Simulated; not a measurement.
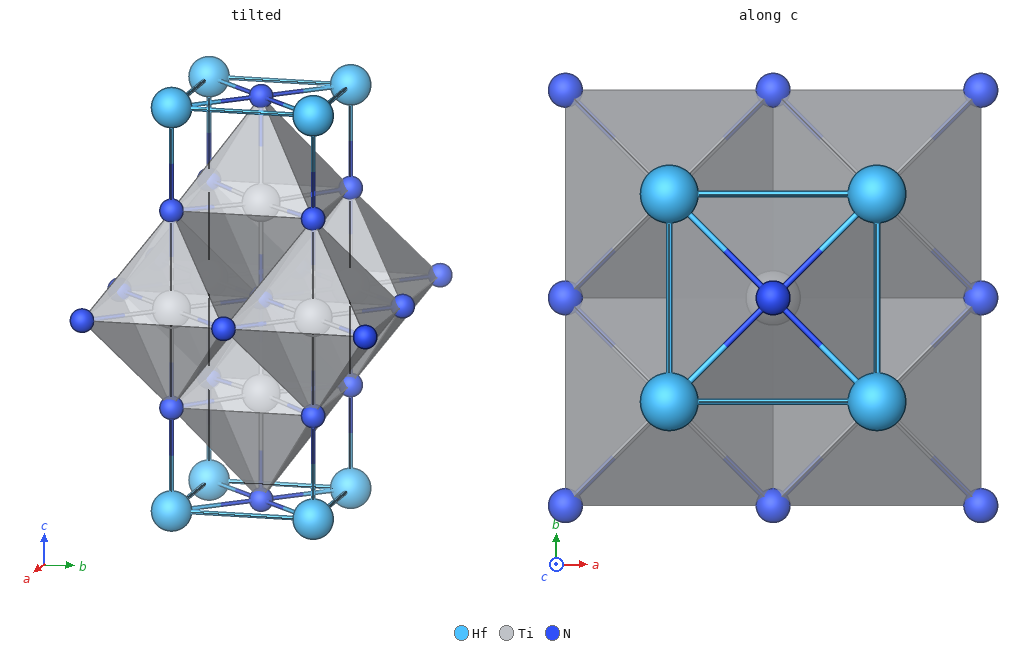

This polyhedral model is shown slightly off an axis and along the c axis. The wireframe shows the conventional unit cell. Some atoms of the next cells are drawn as well.

HfTi₃N₄, space group P4/mmm (No. 123), a = 3.074 Å, b = 3.074 Å, c = 8.676 Å, α = 90.00°, β = 90.00°, γ = 90.00°. Origin of the cell: a structure type filled with these elements by a generator (whether the compound takes this form wasn't checked). Earlier steps of the study, as a rule a relaxation of our own, may have changed the cell and positions, so they can lie some per cent off the listed ones. The program was used for an electronic-structure calculation on it.

This one geometry was computed with an electronic-structure code (DFT, plane waves, PAW) at three levels of theory: PBE with spin-orbit coupling, r2SCAN and PBE.

Q: Which level gives the highest pressure at this volume, and what does that say about its equilibrium volume?

A: Highest: PBE with spin-orbit coupling (-0.1 GPa) and PBE (0.0 GPa), which points to the largest equilibrium volume. Lowest, with the smallest volume: r2SCAN (-3.3 GPa). Levels within 0.5 GPa of each other can't be told apart.

Q: How does the band gap change with the level of theory?

A: All levels give a metal.

Q: Collect the results in a table.

A:
| level | cutoff (eV) | k-mesh of the run's cell | gap (eV) | pressure (GPa) |
| --- | --- | --- | --- | --- |
| PBE with spin-orbit coupling | 420 | 12×12×6 | metal | -0.1 |
| r2SCAN | 500 | 12×12×6 | metal | -3.3 |
| PBE | 420 | 12×12×6 | metal | 0.0 |

Gaps are taken on the k-mesh, the band path or extra points of each run.

Wall-clock times with 8 atoms in the input: PBE single point, 27 s; r2SCAN single point, 31 s; PBE single point with spin-orbit coupling, 58 s. They ran on 4 threads of Intel Xeon 6975P-C (Granite Rapids). Launch command: `dft run input.yaml --threads 4 --pin off --max-ram 8192MiB --backend cpu --events-out ev --progress --plain --runs-dir out`. The times give a sense of scale, and aren't a controlled comparison. The hosts were shared with other jobs. The program was a development build.
